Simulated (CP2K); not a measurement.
# GFN1-xTB run of CH3BrCl2Ga− (SMILES Cl[CH2][GaH-]([Cl])[Br])

What is the energy difference between two shapes of CH3BrCl2Ga− at GFN1-xTB? 

Program for the calculation: CP2K 2026.2.

**1. Starting point**

The species is CH3BrCl2Ga− (8 atoms), meant as a singlet with charge -1. SMILES: `Cl[CH2][GaH-]([Cl])[Br]`. The shape comes from GFN2-xTB, which is rough for such elements, and wasn't checked as a minimum. This is one conformer, not always the lowest.

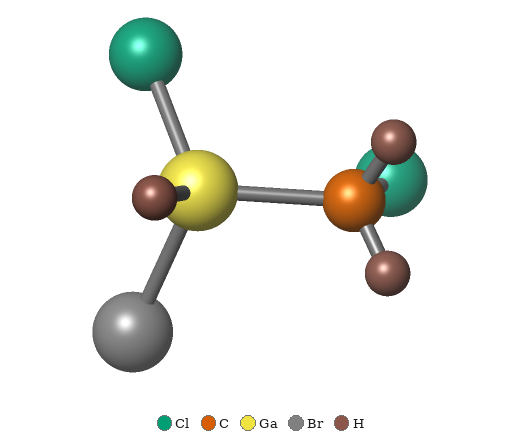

Viewed from a chosen angle; chlorine teal, carbon orange, gallium yellow, bromine grey, hydrogen brown.

**2. The energy at GFN1-xTB**

molecule.xyz

```xyz
8

Cl    -1.799510     0.203850     1.295190
C     -0.011040     0.232420     1.104700
Ga     0.319330    -0.256220    -0.875760
Cl    -0.680120    -2.055480    -1.436390
Br    -0.371420     1.520350    -2.200510
H      0.300870     1.228560     1.436940
H      0.371950    -0.482910     1.840280
H      1.869950    -0.390570    -1.164440
```

molecule.inp

```
&GLOBAL
  PROJECT_NAME molecule
  RUN_TYPE ENERGY
  PRINT_LEVEL MEDIUM
&END GLOBAL

&FORCE_EVAL
  METHOD QUICKSTEP
  &DFT
    CHARGE -1
    ! Quickstep
    &QS
      METHOD XTB
      EPS_DEFAULT 1.0E-10
      &XTB
        GFN_TYPE 1
        CHECK_ATOMIC_CHARGES F
      &END XTB
    &END QS
    ! no periodic images
    &POISSON
      PERIODIC NONE
      POISSON_SOLVER ANALYTIC
    &END POISSON
    ! SCF settings
    &SCF
      SCF_GUESS ATOMIC
      EPS_SCF 1.0E-07
      MAX_SCF 30
      &OT
        MINIMIZER DIIS
        PRECONDITIONER FULL_ALL
      &END OT
      &OUTER_SCF
        EPS_SCF 1.0E-07
        MAX_SCF 5
      &END OUTER_SCF
    &END SCF
    &PRINT
      &MOMENTS
        PERIODIC F
        REFERENCE COM
        MAX_MOMENT 1
      &END MOMENTS
      &MO_CUBES
        NLUMO 3
        NHOMO -1
        WRITE_CUBE F
      &END MO_CUBES
      &HIRSHFELD OFF
      &END HIRSHFELD
    &END PRINT
  &END DFT
  ! structure
  &SUBSYS
    ! vacuum box
    &CELL
      ABC 15.7 15.6 16
      PERIODIC NONE
    &END CELL
    &TOPOLOGY
      COORD_FILE_NAME molecule.xyz
      COORD_FILE_FORMAT XYZ
      &CENTER_COORDINATES
      &END CENTER_COORDINATES
    &END TOPOLOGY
  &END SUBSYS
&END FORCE_EVAL
```

Command:

```bash
$ OMP_NUM_THREADS=1 cp2k.psmp molecule.inp > molecule.out
```

Log:

```text
CP2K| version string:                                       CP2K version 2026.2
[...]
 GLOBAL| Method name                                                        CP2K
[...]
 GLOBAL| Run type                                                         ENERGY
[...]
                             - Atoms:                                          8
[...]
                             - Spherical basis functions:                     46
[...]
 Number of electrons:                                                         32
[...]
     1 OT DIIS     0.15E+00    0.0     0.02893517       -17.7996329232 -1.78E+01
[...]
    11 OT DIIS     0.15E+00    0.0     0.00000009       -17.8229065682 -3.98E-12
  *** SCF run converged in    11 steps ***
[...]
 TB_DIPOLE| Moment [Debye]          0.08913553       3.08735680      -1.10975921
 TB_DIPOLE| Derivative [a.u.]       0.00000000       0.00000000       0.00000000
[...]
 ENERGY| Total FORCE_EVAL ( QS ) energy [hartree]            -17.822906568243354
[...]
```

It took 0.71 s on 1 thread of Arm Neoverse N1, shared host; peak memory 0.15 GiB.

**3. The distorted shape, same level**

molecule.xyz

```xyz
8

Cl    -1.791153     0.228314     1.279603
C      0.009145     0.266125     1.120363
Ga     0.343659    -0.219742    -0.955425
Cl    -0.696105    -2.067373    -1.442739
Br    -0.336555     1.532313    -2.244224
H      0.319716     1.241331     1.408503
H      0.350666    -0.396933     1.894661
H      1.911588    -0.349809    -1.104410
```

job.inp

```
&GLOBAL
  PROJECT_NAME job
  RUN_TYPE ENERGY
  PRINT_LEVEL MEDIUM
&END GLOBAL

&FORCE_EVAL
  METHOD Quickstep
  &DFT
    CHARGE -1
    &QS
      METHOD XTB
      EPS_DEFAULT 1.0E-10
      &XTB
        GFN_TYPE 1
        CHECK_ATOMIC_CHARGES F
      &END XTB
    &END QS
    &POISSON
      PERIODIC NONE
      POISSON_SOLVER ANALYTIC
    &END POISSON
    &SCF
      SCF_GUESS ATOMIC
      EPS_SCF 1.0E-07
      MAX_SCF 30
      &OT
        MINIMIZER DIIS
        PRECONDITIONER FULL_ALL
      &END OT
      &OUTER_SCF
        EPS_SCF 1.0E-07
        MAX_SCF 5
      &END OUTER_SCF
    &END SCF
    &PRINT
      &MOMENTS
        PERIODIC F
        REFERENCE COM
        MAX_MOMENT 1
      &END MOMENTS
      &MO_CUBES
        NLUMO 3
        NHOMO -1
        WRITE_CUBE F
      &END MO_CUBES
      &HIRSHFELD OFF
      &END HIRSHFELD
    &END PRINT
  &END DFT
  &SUBSYS
    &CELL
      ABC 15.7 15.6 16.1
      PERIODIC NONE
    &END CELL
    &TOPOLOGY
      COORD_FILE_NAME molecule.xyz
      COORD_FILE_FORMAT XYZ
      &CENTER_COORDINATES
      &END CENTER_COORDINATES
    &END TOPOLOGY
  &END SUBSYS
&END FORCE_EVAL
```

Command:

```bash
$ OMP_NUM_THREADS=1 cp2k.psmp job.inp > job.out
```

Log:

```text
CP2K| version string:                                       CP2K version 2026.2
[...]
 GLOBAL| Method name                                                        CP2K
[...]
 GLOBAL| Run type                                                         ENERGY
[...]
                             - Atoms:                                          8
[...]
                             - Spherical basis functions:                     46
[...]
 Number of electrons:                                                         32
[...]
     1 OT DIIS     0.15E+00    0.0     0.02493070       -17.8020666801 -1.78E+01
[...]
    10 OT DIIS     0.15E+00    0.0     0.00000003       -17.8201534099 -1.20E-11
  *** SCF run converged in    10 steps ***
[...]
 TB_DIPOLE| Moment [Debye]          0.32760289       3.28428990      -1.71710442
 TB_DIPOLE| Derivative [a.u.]       0.00000000       0.00000000       0.00000000
[...]
 ENERGY| Total FORCE_EVAL ( QS ) energy [hartree]            -17.820153409946585
[...]
```

It took 0.71 s on 1 thread of Arm Neoverse N1, shared host; peak memory 0.15 GiB.

**4. What came out**

At GFN1-xTB:

| quantity | value |
| --- | --- |
| first shape: total energy | -17.82291 Eh |
| first shape: HOMO energy | -6.39 eV |
| first shape: dispersion energy | -10.28 kJ/mol |
| distorted shape: total energy | -17.82015 Eh |
| distorted shape: HOMO energy | -6.32 eV |
| distorted shape: dispersion energy | -10.23 kJ/mol |
| energy change with the atoms displaced | 0.075 eV |

With the atoms displaced the energy rises by 0.07 eV (1.7 kcal/mol). The first shape isn't relaxed at this level, so the change isn't measured from a minimum.
